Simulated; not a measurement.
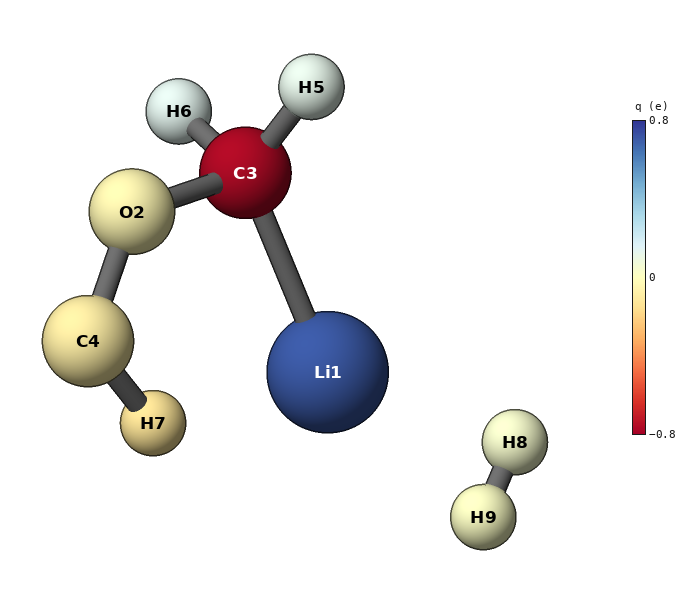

Atoms are coloured by their Mulliken charges. Computed geometry: PBE0-D4/def2-TZVP optimisation. No frequency run is at hand to confirm it as a minimum. Method: RKS PBE0-D4/def2-TZVP.

Question: Which atom carries the highest charge (most positive or least negative)?

Answer: Li1 (0.70 e).

Question: And the lowest?

Answer: C3 (−0.76 e).

List the Mulliken charges.

| atom | value (e) |
| --- | --- |
| Li1 | 0.70 |
| O2 | −0.04 |
| C3 | −0.76 |
| C4 | −0.08 |
| H5 | 0.12 |
| H6 | 0.13 |
| H7 | −0.13 |
| H8 | 0.04 |
| H9 | 0.02 |

Mulliken values depend strongly on the basis set and can even reverse the polarity of a bond.

Run time: the PBE0-D4/def2-TZVP run behind this (9 atoms in its input) took 92 s (wall time) on 2 threads of Arm Neoverse V1. The host was shared, and the program was a development build.
